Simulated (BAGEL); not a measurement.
# C3H4N2 (pyrazole) at HF/3-21G (density fitting with cc-pvqz-jkfit)

What is the vertical singlet–triplet gap of C3H4N2 (pyrazole) at HF/3-21G (density fitting with cc-pvqz-jkfit)? 

Program for the calculation: BAGEL 1.2.2.

1 further run of the same task is left out (it didn't finish). Runs told in other sessions of the task aren't counted.

**1. The molecule**

C3H4N2: 9 atoms, total charge 0, spin state singlet. SMILES: `c1cn[nH]c1`. Geometry: relaxed at PBE0-D4/def2-TZVP.

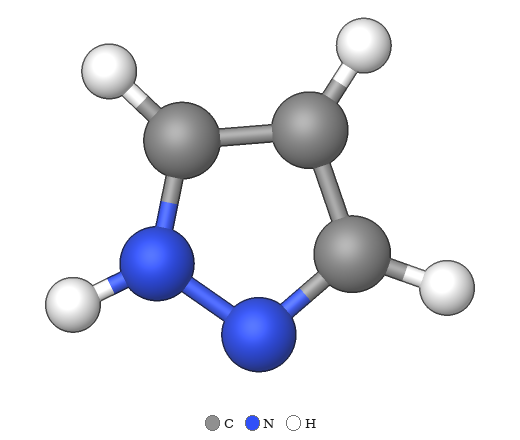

Viewed from a chosen angle; carbon grey, nitrogen blue, hydrogen white.

**2. A single-point energy at HF/3-21G (density fitting with cc-pvqz-jkfit)**

File input.json:

```json
{ "bagel" : [

{
  "title" : "molecule",
  "basis" : "3-21g",
  "df_basis" : "cc-pvqz-jkfit",
  "angstrom" : "true",
  "geometry" : [
    { "atom" : "C", "xyz" : [    0.283700,    0.953190,    0.193040 ] },
    { "atom" : "C", "xyz" : [    1.122200,    0.046620,   -0.478840 ] },
    { "atom" : "N", "xyz" : [    0.549450,   -1.137640,   -0.621630 ] },
    { "atom" : "N", "xyz" : [   -0.645250,   -0.998910,   -0.049010 ] },
    { "atom" : "C", "xyz" : [   -0.856470,    0.232660,    0.454950 ] },
    { "atom" : "H", "xyz" : [    0.479340,    1.980930,    0.449760 ] },
    { "atom" : "H", "xyz" : [    2.117900,    0.208120,   -0.863610 ] },
    { "atom" : "H", "xyz" : [   -1.273300,   -1.782530,   -0.033780 ] },
    { "atom" : "H", "xyz" : [   -1.777550,    0.497560,    0.949120 ] }
  ]
},
{ "title" : "hf" },
{ "title" : "print", "file" : "orbitals.molden", "orbitals" : "true" }

]}
```

Launch:

```sh
$ BAGEL_NUM_THREADS=1 BAGEL input.json > input.out
```

The program printed:

```text
* using 1 threads per process

  ===============================================================
  ===============================================================

  *** Geometry ***

  { "atom" : "C", "xyz" : [      0.536115,      1.801268,      0.364793 ] },
  { "atom" : "C", "xyz" : [      2.120651,      0.088099,     -0.904876 ] },
  { "atom" : "N", "xyz" : [      1.038310,     -2.149828,     -1.174710 ] },
  { "atom" : "N", "xyz" : [     -1.219346,     -1.887666,     -0.092615 ] },
  { "atom" : "C", "xyz" : [     -1.618494,      0.439664,      0.859731 ] },
  { "atom" : "H", "xyz" : [      0.905821,      3.743415,      0.849923 ] },
  { "atom" : "H", "xyz" : [      4.002251,      0.393290,     -1.631986 ] },
  { "atom" : "H", "xyz" : [     -2.406188,     -3.368494,     -0.063835 ] },
  { "atom" : "H", "xyz" : [     -3.359083,      0.940252,      1.793577 ] },

  Number of auxiliary basis functions:      734

  Since a DF basis is specified, we compute 2- and 3-index integrals:
    o Being stored without compression. Storage requirement is 0.016 GB

  Number of basis functions:       53
  Number of electrons      :       36

    * METHOD: MOLECULE                             0.52

  *** RHF ***

  === Nuclear Repulsion ===
   164.0620913567

      * DIIS with orbital gradients will be used.

  === RHF iteration (3-21g) ===
      0       -223.43974110          0.01677570           0.07
      1       -223.51095716          0.00673387           0.07
      2       -223.52075817          0.00264387           0.07
      3       -223.52272888          0.00059159           0.07
      4       -223.52285962          0.00020392           0.07
      5       -223.52289566          0.00010466           0.07
      6       -223.52290248          0.00005590           0.07
      7       -223.52290431          0.00001540           0.07
      8       -223.52290444          0.00000541           0.07
      9       -223.52290445          0.00000269           0.07
     10       -223.52290445          0.00000099           0.07
     11       -223.52290445          0.00000034           0.07
     12       -223.52290445          0.00000020           0.07
     13       -223.52290445          0.00000010           0.07
     14       -223.52290445          0.00000003           0.07
     15       -223.52290445          0.00000001           0.07
     16       -223.52290445          0.00000001           0.07
    * SCF iteration converged.

    * Permanent dipole moment:
           (    0.832514,    -0.296795,    -0.465792) a.u.

    * METHOD: HF                                   1.33

    * METHOD: PRINT                                0.01

  ===============================================================
```

Run time: 2 s. Hardware: 1 thread of Arm Neoverse V2, shared host; peak memory 0.1 GiB.

**3. The triplet**

File input.json:

```json
{ "bagel": [

{
  "title": "molecule",
  "basis": "3-21g",
  "df_basis": "cc-pvqz-jkfit",
  "angstrom": true,
  "geometry": [
    { "atom": "C", "xyz": [    0.283700,    0.953190,    0.193040 ] },
    { "atom": "C", "xyz": [    1.122200,    0.046620,   -0.478840 ] },
    { "atom": "N", "xyz": [    0.549450,   -1.137640,   -0.621630 ] },
    { "atom": "N", "xyz": [   -0.645250,   -0.998910,   -0.049010 ] },
    { "atom": "C", "xyz": [   -0.856470,    0.232660,    0.454950 ] },
    { "atom": "H", "xyz": [    0.479340,    1.980930,    0.449760 ] },
    { "atom": "H", "xyz": [    2.117900,    0.208120,   -0.863610 ] },
    { "atom": "H", "xyz": [   -1.273300,   -1.782530,   -0.033780 ] },
    { "atom": "H", "xyz": [   -1.777550,    0.497560,    0.949120 ] }
  ]
},
{
  "title": "uhf",
  "nopen": 2
},
{
  "title": "print",
  "file": "orbitals.molden",
  "orbitals": true
}

]}
```

Launch:

```sh
$ BAGEL_NUM_THREADS=1 BAGEL input.json > input.out
```

The program printed:

```text
* using 1 threads per process

  ===============================================================
  ===============================================================

  *** Geometry ***

  { "atom" : "C", "xyz" : [      0.536115,      1.801268,      0.364793 ] },
  { "atom" : "C", "xyz" : [      2.120651,      0.088099,     -0.904876 ] },
  { "atom" : "N", "xyz" : [      1.038310,     -2.149828,     -1.174710 ] },
  { "atom" : "N", "xyz" : [     -1.219346,     -1.887666,     -0.092615 ] },
  { "atom" : "C", "xyz" : [     -1.618494,      0.439664,      0.859731 ] },
  { "atom" : "H", "xyz" : [      0.905821,      3.743415,      0.849923 ] },
  { "atom" : "H", "xyz" : [      4.002251,      0.393290,     -1.631986 ] },
  { "atom" : "H", "xyz" : [     -2.406188,     -3.368494,     -0.063835 ] },
  { "atom" : "H", "xyz" : [     -3.359083,      0.940252,      1.793577 ] },

  Number of auxiliary basis functions:      734

  Since a DF basis is specified, we compute 2- and 3-index integrals:
    o Being stored without compression. Storage requirement is 0.016 GB

  Number of basis functions:       53
  Number of electrons      :       36

    * METHOD: MOLECULE                             0.49

  *** Open-shell HF ***

  === Nuclear Repulsion ===
   164.0620913567

      * DIIS with orbital gradients will be used.

  === UHF iteration (3-21g) ===
      0       -223.26811535          0.03226783           0.13
      1       -223.35642270          0.01067419           0.13
      2       -223.37116877          0.00487184           0.14
      3       -223.37586936          0.00223108           0.13
      4       -223.37931758          0.00119855           0.13
      5       -223.38099059          0.00076247           0.13
      6       -223.38251324          0.00048588           0.13
      7       -223.38298015          0.00038270           0.13
      8       -223.38343640          0.00016207           0.14
      9       -223.38350154          0.00007417           0.14
     10       -223.38350775          0.00003537           0.14
     11       -223.38350865          0.00001945           0.13
     12       -223.38350977          0.00000938           0.13
     13       -223.38351015          0.00000306           0.14
     14       -223.38351021          0.00000150           0.14
     15       -223.38351022          0.00000101           0.13
     16       -223.38351022          0.00000055           0.13
     17       -223.38351022          0.00000030           0.13
     18       -223.38351022          0.00000017           0.13
     19       -223.38351022          0.00000010           0.13
     20       -223.38351022          0.00000004           0.14
     21       -223.38351022          0.00000001           0.14
     22       -223.38351022          0.00000001           0.14
    * SCF iteration converged.

    * S^2 (UHF) is 2.2334

    * Permanent dipole moment:
           (    0.583346,    -0.456602,    -0.409337) a.u.

    * METHOD: UHF                                  3.22

    * METHOD: PRINT                                0.01

  ===============================================================
```

Run time: 3.9 s. Hardware: 1 thread of Arm Neoverse V2, shared host; peak memory 0.1 GiB.

**4. Summary of results**

Level: HF/3-21G (density fitting with cc-pvqz-jkfit).

```
                                        quantity          value
                           singlet: total energy  -223.52290 Eh
                          singlet: dipole moment         2.54 D
                            singlet: HOMO energy       -9.40 eV
                            singlet: LUMO energy        5.03 eV
                          singlet: HOMO–LUMO gap       14.42 eV
                           triplet: total energy  -223.38351 Eh
                          triplet: dipole moment         2.15 D
                                   triplet: ⟨S²⟩          2.233
vertical energy of the triplet above the singlet       3.793 eV
```

**Reading.** At this shape the triplet lies 3.79 eV (366 kJ/mol) above the singlet. ⟨S²⟩ (triplet) is 2.23 where a pure triplet has 2.00: the reference is spin-contaminated.
